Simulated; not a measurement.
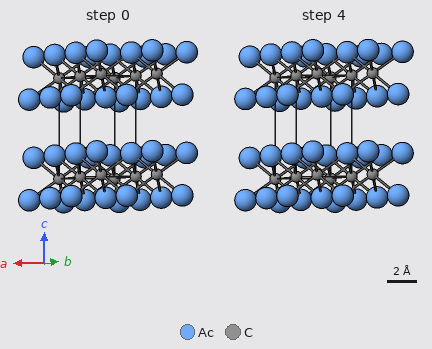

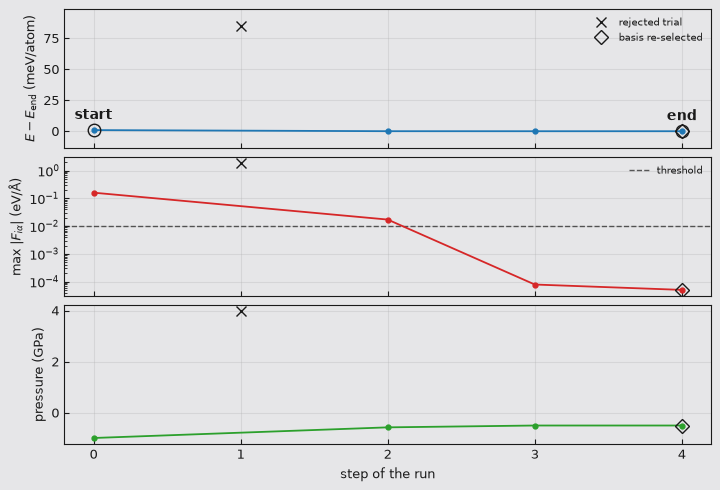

First and last geometry of a relaxation of solid Ac2C (built on the antiCdI2 type), with the history of the run. Style: ball-and-stick. Shown: the cell of the calculation, repeated 1 × 2 × 1 with one cell outlined, from a free direction.

Case: volume × 1.020.

Computed with DFT PBEsol, scalar-relativistic, plane waves, PAW. Settings: plane-wave cutoff 600 eV; k-point mesh 10 × 10 × 6; occupations gaussian; smearing width 0.05 eV; no spin polarisation; cell relaxed at fixed volume; force threshold 0.01 eV/Å; at most 40 steps.

Question: Did the run converge, and what did it change?

Answer: It converged. After 2 accepted moves (4 points after the start) the energy has fallen by 0.9 meV per atom. Largest force component: 0.16 eV/Å at the start, under 0.0001 eV/Å at the end. Pressure: −0.99 GPa at the start and −0.50 GPa at the end. The line search rejected the trial step at point 1 of the run. At 1 point the geometry stayed and the basis and grid were re-selected for the new cell (energy shift of less than 0.05 meV per atom at most each time). The largest moves relative to the cell, 0.017 Å, are those of Ac atoms. C stays in place. The drawn cell changes at constant volume: a = b 3.869 → 3.859 Å (−0.2 %), c 6.966 → 7.001 Å (+0.5 %). Some distances before and after: Ac–C 2.699 → 2.689 Å. The space group stays P-3m1 (No. 164). The run took roughly 3 core-minutes on a shared host.
